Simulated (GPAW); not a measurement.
Consider zinc-blende (GaAs)1-x(GaP)x, x = 0.5.

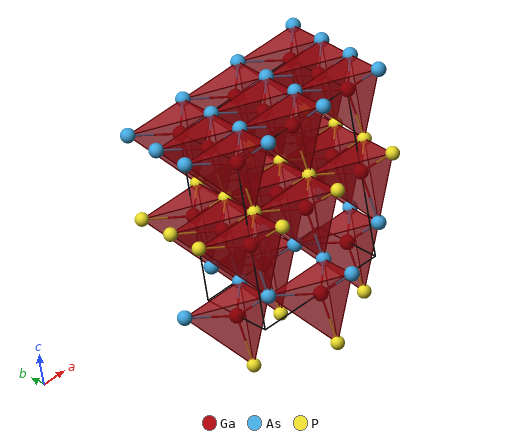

The structure (gallium red, arsenic blue, phosphorus yellow). Some periodic images of atoms are drawn too.

```xyz
16
Lattice="0.0000 5.5520 5.5520 5.5520 0.0000 5.5520 5.5520 5.5520 0.0000" Properties=species:S:1:pos:R:3 pbc="T T T"
Ga    5.5214    5.5358    0.0310
As    1.3834    1.3933    1.3965
Ga    8.3423    8.3470   11.0789
P     4.1521    4.1677    1.3846
Ga    8.3086    5.5354    2.8033
As    4.1656    1.4001    4.1648
Ga    5.5711    8.3616    8.2968
P     6.9408    4.1651    4.1590
Ga    5.5324    8.3223    2.8065
As    1.3928    4.1803    4.1719
Ga    8.3559    5.5874    8.3083
P     4.1696    6.9494    4.1654
Ga    8.2962    8.3035    5.5810
As    4.1620    4.1681    6.9382
Ga    5.5744    5.5723    5.5235
P     6.9327    6.9376    6.9416
```

Absorber: atom 1, with 1 P at 2.36 Å and 3 As at 2.42 Å (tetrahedral). Method: GPAW, LDA, excited-electron core hole (neutral cell), 16-atom cell with 7.9 Å between holes, 4×4×4 k points, dipole transitions, Gaussian full width 1.82 eV up to 4 eV, rising linearly to 3.5 eV at 25 eV.

Question: What does the Ga K edge look like?

Main maxima up to 26 eV above the zero (height): 4.2 eV (1.79), 12.2 eV (1.22) and 19.2 eV (0.78). A K edge sees empty p states on the absorber. 

The Ga K spectrum (energy from the bottom of the conduction band, which holds the excited electron; intensity scaled to a mean of 1 over the first 20 eV):

| E (eV) | intensity |
| --- | --- |
| -2.0 | 0.00 |
| -0.5 | 0.04 |
| 1.0 | 0.48 |
| 2.5 | 1.16 |
| 4.0 | 1.78 |
| 5.5 | 1.33 |
| 7.0 | 1.00 |
| 8.5 | 0.94 |
| 10.0 | 0.94 |
| 11.5 | 1.18 |
| 13.0 | 1.17 |
| 14.5 | 0.92 |
| 16.0 | 0.72 |
| 17.5 | 0.73 |
| 19.0 | 0.78 |
| 20.5 | 0.77 |
| 22.0 | 0.75 |
| 23.5 | 0.72 |
| 25.0 | 0.71 |
| 26.5 | 0.76 |

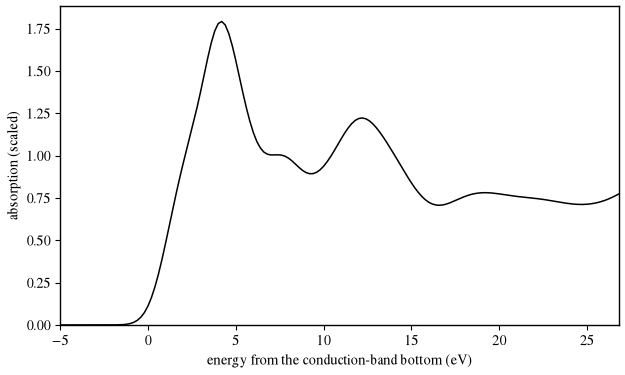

The Ga K edge.

The script folds with a Gaussian, whereas the core hole's own line is a Lorentzian, so the onset is too steep and the first peak too high. Lifetime broadening is put in by hand, and intensities beyond about 20 eV depend on it and on the partial waves; weight that the partial waves miss at high energy is lost.

Run times and hardware (GPAW, LDA, Ga2AsP, 16 atoms, k-mesh 3×3×3, cutoff 400 eV), all on 4 MPI ranks of Arm Neoverse V2, shared host:

| run | spectrum's k-mesh | empty bands | core hole | wall time |
| --- | --- | --- | --- | --- |
| SCF | – | – | – | 33 s |
| core-level spectrum | 4×4×4 | 175 | XCH | 5 min |

[Banner, clock and machine lines of the logs are left out without a mark of their own.]

[Logs are printed without paths, hosts, clocks, repeated set-up lines and the standing remarks that a program may print on its own settings, such as how far it seeks lower states.]

[Hosts, paths, dates, database ids (printed as entryN), source tags and the programs' standing remarks are cut or masked in the printed files.]

[Lists of maxima count a maximum above −3 eV only where it reaches 4 % of the highest in the window and stands out from its surroundings by 2 % of it (1.5 % where it reaches 55 %); shoulders and weaker maxima are passed over, and of the rest the first, up to two pre-edge ones and the few strongest are named.]
